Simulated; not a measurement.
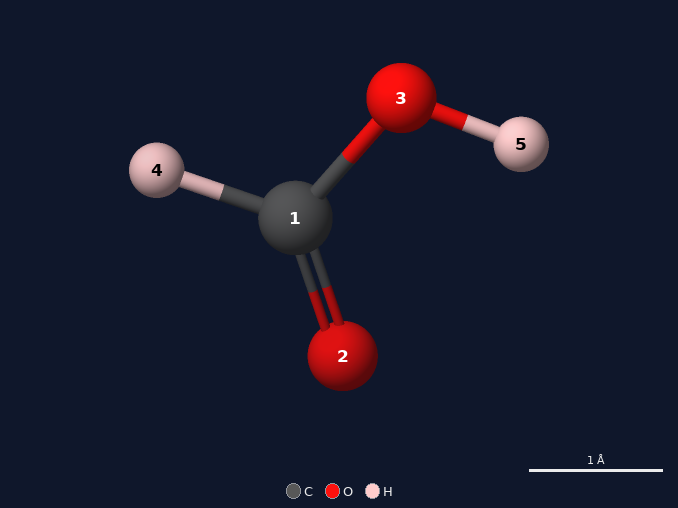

(Drawn from a calculation with the program.)

Numbered structure. Geometry: a fixed input geometry, not necessarily a minimum.

List the bonds and their lengths.

| bond | length (Å) | order |
| --- | --- | --- |
| C1–O2 | 1.195 | double |
| C1–O3 | 1.330 | single |
| C1–H4 | 1.109 | single |
| O3–H5 | 0.972 | single |
